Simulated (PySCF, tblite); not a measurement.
# C4H12AsB: a rotation path, then NMR shifts on frames

Aim: move C4H12AsB (`CB[AsH]CCC`) away from its starting geometry and see how NMR shifts follow the geometry.

Programs: tblite 0.8.0 and PySCF 2.14.0, with density-fitted response routines of our own. Each step states its level of theory. These are calculated values for one molecule in the gas phase, unless marked as measured. Atoms are numbered from 0 throughout.

## 1. The starting structure

18 atoms, charge 0, multiplicity 1; geometry from: GFN2-xTB.

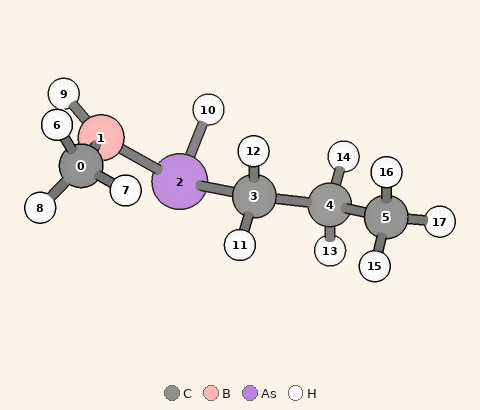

As it starts; carbon grey, boron pink, arsenic purple, hydrogen white, atoms numbered.

## 2. The rotation path with GFN2-xTB

Job settings and geometry (Å):

```
{"job": {"kind": "neb", "xc": "GFN2-xTB", "basis": "xTB", "atoms": [2, 3, 4, 5], "turn": 120}, "charge": 0, "multiplicity": 1}
C      2.502699    -0.992530     1.296156
B      2.370343     0.533303     0.950587
As     0.606524     1.472532     0.863495
C     -0.473108     0.075205    -0.076304
C     -1.727459     0.655430    -0.718441
C     -2.555806    -0.415948    -1.418294
H      3.393426    -1.460476     0.879955
H      1.640071    -1.597839     1.017051
H      2.598964    -1.072907     2.382617
H      3.358096     1.165940     0.867141
H      0.964764     2.238378    -0.386910
H     -0.759305    -0.676921     0.665746
H      0.134941    -0.426021    -0.834396
H     -2.335227     1.142711     0.050584
H     -1.439661     1.423143    -1.443801
H     -2.890221    -1.165671    -0.703987
H     -1.965903    -0.914410    -2.185200
H     -3.431896     0.022398    -1.890971
```

Method: GFN2-xTB climbing-image nudged elastic band, gas phase.

Command:

```console
$ OMP_NUM_THREADS=1 python probes_run.py task.json out
```

One launch serves the whole session: the jobs run in the order shown.

Standard output:

```text
image   E - E0 / eV
  0       0.0000
  1       0.0238
  2       0.0692
  3       0.1107
  4       0.1226
  5       0.0946
  6       0.0416
  7      -0.0053
  8      -0.0187
```

The final band, with the dihedral As2–C3–C4–C5:

| image | dihedral (°) | energy (eV) | energy (kcal/mol) |
| --- | --- | --- | --- |
| 0 | -179 | 0.000 | 0.0 |
| 1 | -163 | 0.024 | 0.5 |
| 2 | -148 | 0.069 | 1.6 |
| 3 | -133 | 0.111 | 2.6 |
| 4 | -119 | 0.123 | 2.8 |
| 5 | -104 | 0.095 | 2.2 |
| 6 | -90 | 0.042 | 1.0 |
| 7 | -75 | -0.005 | -0.1 |
| 8 | -62 | -0.019 | -0.4 |

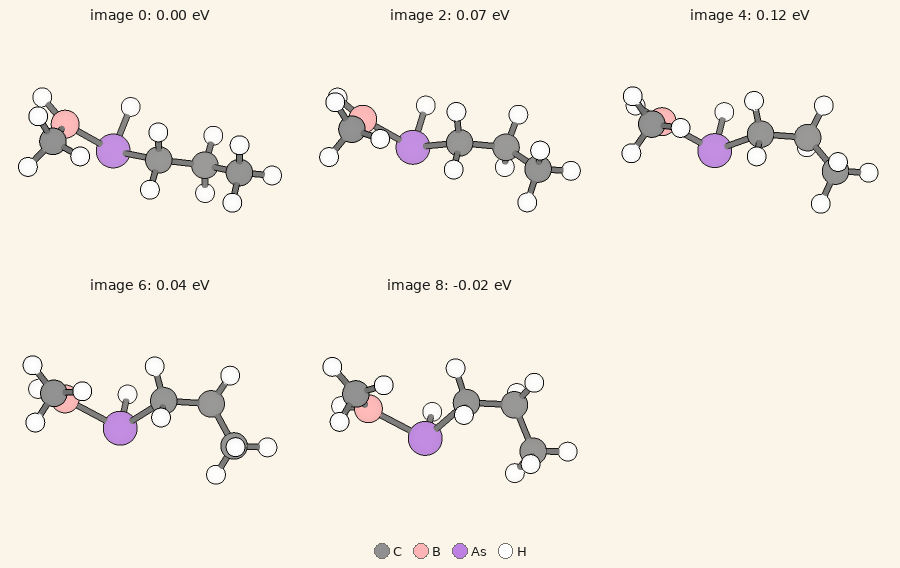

Images along the band.

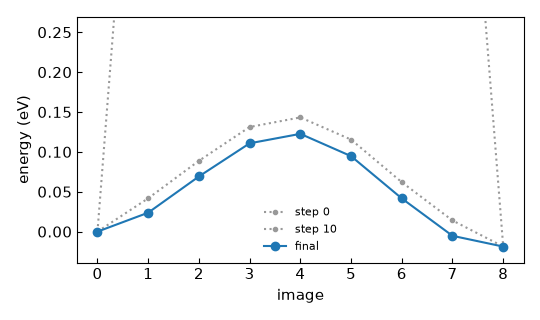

Energy along the band, early and final.

## 3. Shielding tensors: image 0, PBE0/pcSseg-1

Job settings and geometry (Å):

```
{"job": {"kind": "nmr", "xc": "PBE0", "basis": "pcSseg-1", "pop": false}, "charge": 0, "multiplicity": 1}
C      2.502700    -0.992500     1.296200
B      2.370300     0.533300     0.950600
As     0.606500     1.472500     0.863500
C     -0.473100     0.075200    -0.076300
C     -1.727500     0.655400    -0.718400
C     -2.555800    -0.415900    -1.418300
H      3.393400    -1.460500     0.880000
H      1.640100    -1.597800     1.017100
H      2.599000    -1.072900     2.382600
H      3.358100     1.165900     0.867100
H      0.964800     2.238400    -0.386900
H     -0.759300    -0.676900     0.665700
H      0.134900    -0.426000    -0.834400
H     -2.335200     1.142700     0.050600
H     -1.439700     1.423100    -1.443800
H     -2.890200    -1.165700    -0.704000
H     -1.965900    -0.914400    -2.185200
H     -3.431900     0.022400    -1.891000
```

Level: GIAO PBE0/pcSseg-1 NMR shielding, non-relativistic, gas phase.

Standard output:

```text
coarse grid: 62896 points
cycle   1  E = -2419.5318597373  dE = -5.847e-01  |g| = 7.842e-01  |ddm| = 3.644e+00
cycle   2  E = -2419.5189526896  dE =  1.291e-02  |g| = 6.760e-01  |ddm| = 8.289e-01
cycle   3  E = -2419.5900974308  dE = -7.114e-02  |g| = 1.297e-01  |ddm| = 5.786e-01
cycle   4  E = -2419.5941481338  dE = -4.051e-03  |g| = 3.379e-02  |ddm| = 1.721e-01
cycle   5  E = -2419.5944606315  dE = -3.125e-04  |g| = 8.616e-03  |ddm| = 3.814e-02
cycle   6  E = -2419.5944797635  dE = -1.913e-05  |g| = 1.308e-03  |ddm| = 9.378e-03
cycle   7  E = -2419.5944802430  dE = -4.795e-07  |g| = 6.468e-04  |ddm| = 2.525e-03
final grid: 133584 points
cycle   8  E = -2419.5945508459  dE =  1.716e-08  |g| = 8.558e-04  |ddm| = 2.476e-03
cycle   9  E = -2419.5945506814  dE =  1.644e-07  |g| = 1.143e-03  |ddm| = 2.183e-03
cycle  10  E = -2419.5945510609  dE = -3.795e-07  |g| = 7.226e-05  |ddm| = 1.248e-03
cycle  11  E = -2419.5945510623  dE = -1.380e-09  |g| = 8.381e-06  |ddm| = 6.719e-05
cycle  12  E = -2419.5945510623  dE = -1.864e-11  |g| = 4.497e-06  |ddm| = 1.207e-05
converged SCF energy = -2419.5945510623

GIAO shielding tensors (ppm)
atom      isotropic    diamagn.    paramagn.     s11        s22        s33       span
  0 C      169.179     252.681     -83.502    139.820    175.533    192.183     52.363
  1 B       -7.415     189.950    -197.364   -118.449    -29.227    125.431    243.880
  2 As    1564.663    2877.679   -1313.016   1417.908   1506.172   1769.910    352.002
  3 C      160.889     251.754     -90.864    133.782    160.005    188.881     55.100
  4 C      158.408     246.753     -88.345    145.400    156.042    173.783     28.382
  5 C      167.459     245.471     -78.012    153.581    160.599    188.197     34.616
  6 H       29.952      28.559       1.393     26.162     27.493     36.201     10.039
  7 H       29.672      33.943      -4.271     24.819     30.501     33.695      8.876
  8 H       30.878      28.440       2.438     26.129     29.153     37.351     11.222
  9 H       21.833      29.213      -7.379     13.010     25.596     26.894     13.884
 10 H       28.087      30.781      -2.695     20.537     25.396     38.327     17.789
 11 H       30.159      34.200      -4.041     24.896     30.297     35.284     10.388
 12 H       29.572      34.810      -5.238     23.690     30.631     34.394     10.704
 13 H       29.972      30.915      -0.943     24.464     30.783     34.669     10.205
 14 H       30.403      31.424      -1.021     24.226     31.752     35.231     11.005
 15 H       30.675      29.286       1.389     26.615     28.868     36.543      9.929
 16 H       30.757      29.601       1.156     26.591     29.162     36.518      9.927
 17 H       30.331      26.927       3.404     25.471     27.441     38.081     12.610
```

Run time: 1.8 min. Hardware: 1 thread, shared host.

Shifts follow as δ = σ(reference) − σ, with reference shieldings (ppm) from runs at the same level and on the same kind of geometry: 1H TMS 31.72, 13C TMS 186.9, 11B BF3·OEt2 100.1, 75As AsH3 1989. The references are single molecules in the gas phase. Shifts against hydride references such as AlH4− lie on their own scale. Each atom is listed at this fixed geometry, with no averaging over motion; a spectrum would average atoms that exchange fast.

| atoms | environment | σ (ppm) | δ (ppm) |
| --- | --- | --- | --- |
| C4 | sp3 CH2 | 158.4 | 28.5 |
| C3 | sp3 CH2 bonded to As | 160.9 | 26.0 |
| C5 | methyl carbon | 167.5 | 19.5 |
| C0 | methyl carbon bonded to B | 169.2 | 17.7 |
| H9 | hydrogen on a boron bonded to C, As | 21.83 | 9.88 |
| H10 | hydrogen on an arsenic bonded to C, B | 28.09 | 3.63 |
| H12 | hydrogen on an sp3 CH2 bonded to As | 29.57 | 2.15 |
| H7 | hydrogen on a methyl carbon bonded to B | 29.67 | 2.05 |
| H6 | hydrogen on a methyl carbon bonded to B | 29.95 | 1.76 |
| H13 | hydrogen on an sp3 CH2 | 29.97 | 1.74 |
| H11 | hydrogen on an sp3 CH2 bonded to As | 30.16 | 1.56 |
| H17 | hydrogen on a methyl carbon | 30.33 | 1.39 |
| H14 | hydrogen on an sp3 CH2 | 30.40 | 1.31 |
| H15 | hydrogen on a methyl carbon | 30.68 | 1.04 |
| H16 | hydrogen on a methyl carbon | 30.76 | 0.96 |
| H8 | hydrogen on a methyl carbon bonded to B | 30.88 | 0.84 |
| B1 | boron bonded to C, As, H | -7.4 | 107.5 |
| As2 | arsenic bonded to C, B, H | 1565 | 424 |

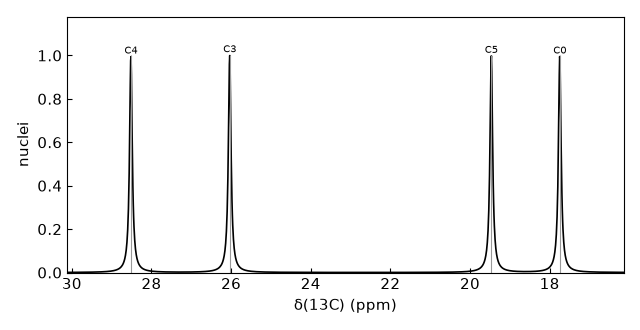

13C lines at the computed shifts, without couplings. Lines are broadened to a width of 0.08 ppm (Lorentzian).

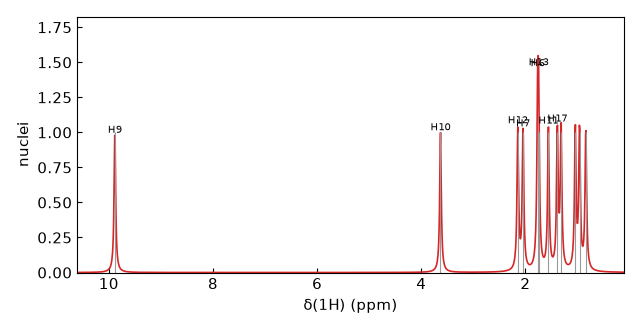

1H lines at the computed shifts, without couplings. Lines are broadened to a width of 0.04 ppm (Lorentzian).

The fields below are evaluated on a grid from the run's orbitals.

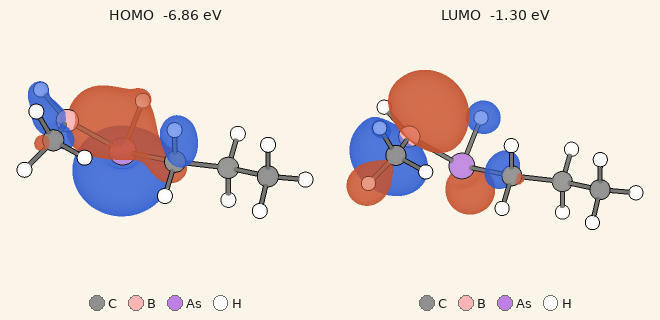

PBE0/pcSseg-1 orbitals near the gap, drawn at the value that encloses 70 % of each; the two colours are the two signs.

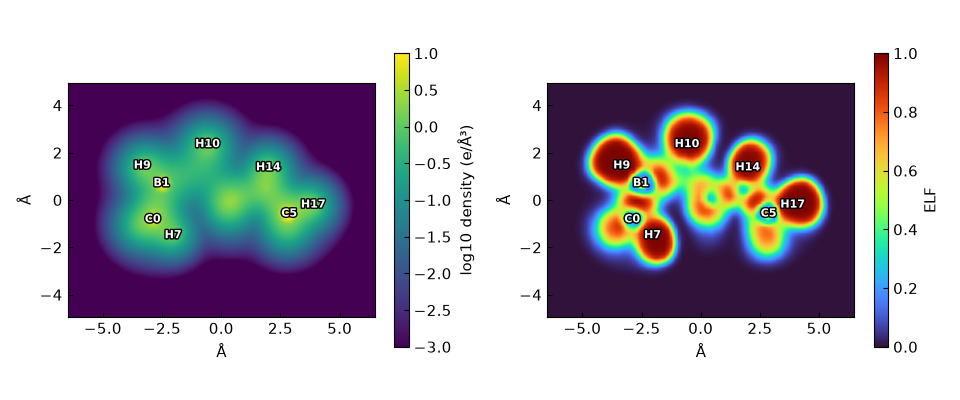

Density (left) and ELF (right) in a plane through or near 8 of the atoms.

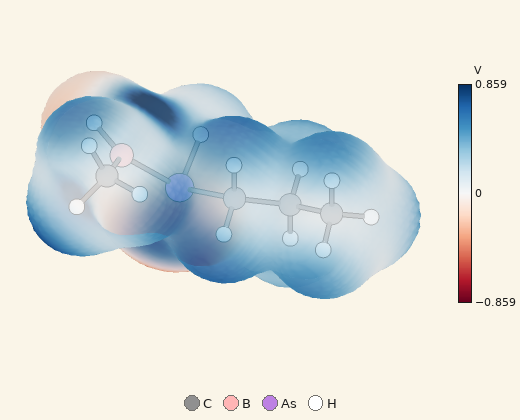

Electrostatic potential on the surface of density 0.002 e/bohr³; red is low, blue high. It runs from -0.79 V near As2 to 0.86 V near B1.

## 4. Shielding tensors: image 2, PBE0/pcSseg-1

Job settings and geometry (Å):

```
{"job": {"kind": "nmr", "xc": "PBE0", "basis": "pcSseg-1", "pop": false}, "charge": 0, "multiplicity": 1}
C      2.540200    -1.001000     1.260700
B      2.300100     0.544900     1.121100
As     0.475600     1.348400     0.995700
C     -0.380100     0.055600    -0.269700
C     -1.625800     0.644800    -0.937100
C     -2.679200    -0.413600    -1.239500
H      3.498400    -1.329800     0.861700
H      1.761600    -1.628100     0.826800
H      2.561500    -1.234500     2.328700
H      3.228900     1.259000     1.221800
H      0.874000     2.341200    -0.067200
H     -0.657400    -0.827400     0.315700
H      0.340000    -0.271600    -1.023600
H     -2.074900     1.400600    -0.284000
H     -1.338500     1.149400    -1.863700
H     -3.022700    -0.871700    -0.312900
H     -2.272600    -1.191700    -1.881800
H     -3.537900     0.031700    -1.737700
```

With the program's defaults for keys left out, this is: GIAO PBE0/pcSseg-1 NMR shielding, non-relativistic, gas phase.

Standard output:

```text
coarse grid: 62896 points
cycle   1  E = -2419.5296437241  dE = -5.869e-01  |g| = 7.833e-01  |ddm| = 3.639e+00
cycle   2  E = -2419.5171011029  dE =  1.254e-02  |g| = 6.739e-01  |ddm| = 8.240e-01
cycle   3  E = -2419.5876274401  dE = -7.053e-02  |g| = 1.288e-01  |ddm| = 5.745e-01
cycle   4  E = -2419.5915993247  dE = -3.972e-03  |g| = 3.414e-02  |ddm| = 1.713e-01
cycle   5  E = -2419.5919182859  dE = -3.190e-04  |g| = 8.649e-03  |ddm| = 3.876e-02
cycle   6  E = -2419.5919376814  dE = -1.940e-05  |g| = 1.288e-03  |ddm| = 9.438e-03
cycle   7  E = -2419.5919381475  dE = -4.661e-07  |g| = 6.314e-04  |ddm| = 2.504e-03
final grid: 133584 points
cycle   8  E = -2419.5919395436  dE =  4.984e-10  |g| = 8.250e-04  |ddm| = 2.288e-03
cycle   9  E = -2419.5919393840  dE =  1.596e-07  |g| = 1.113e-03  |ddm| = 2.132e-03
cycle  10  E = -2419.5919397449  dE = -3.609e-07  |g| = 6.809e-05  |ddm| = 1.213e-03
cycle  11  E = -2419.5919397461  dE = -1.205e-09  |g| = 9.623e-06  |ddm| = 6.505e-05
cycle  12  E = -2419.5919397462  dE = -2.819e-11  |g| = 4.988e-06  |ddm| = 1.460e-05
converged SCF energy = -2419.5919397462

GIAO shielding tensors (ppm)
atom      isotropic    diamagn.    paramagn.     s11        s22        s33       span
  0 C      169.239     252.561     -83.322    139.616    175.713    192.389     52.773
  1 B       -7.219     190.007    -197.226   -117.940    -29.478    125.762    243.701
  2 As    1571.618    2877.877   -1306.260   1376.425   1552.773   1785.654    409.229
  3 C      163.545     251.107     -87.562    134.523    162.194    193.918     59.395
  4 C      160.054     246.390     -86.335    143.972    158.183    178.008     34.037
  5 C      167.209     245.866     -78.657    149.440    165.061    187.125     37.685
  6 H       29.975      28.391       1.584     26.199     27.496     36.229     10.030
  7 H       29.717      33.910      -4.193     24.905     30.585     33.662      8.756
  8 H       30.900      28.501       2.399     26.141     29.174     37.384     11.244
  9 H       21.879      29.238      -7.359     13.031     25.591     27.013     13.982
 10 H       28.022      30.843      -2.821     20.420     25.370     38.276     17.856
 11 H       30.452      34.490      -4.038     24.650     31.283     35.423     10.772
 12 H       29.255      34.197      -4.942     23.664     29.821     34.280     10.616
 13 H       30.150      31.212      -1.062     23.634     32.546     34.270     10.636
 14 H       30.144      31.027      -0.883     24.892     29.755     35.785     10.893
 15 H       30.653      29.537       1.116     26.580     29.265     36.113      9.533
 16 H       30.668      29.392       1.276     26.542     28.875     36.587     10.045
 17 H       30.445      26.987       3.458     25.506     27.469     38.362     12.856
```

Run time: 74 s. Hardware: 1 thread, shared host.

This run: δ C4 26.9, C3 23.4, C5 19.7, C0 17.7, H9 9.84, H10 3.70 ppm.

(Continued in part 2 of 2.)
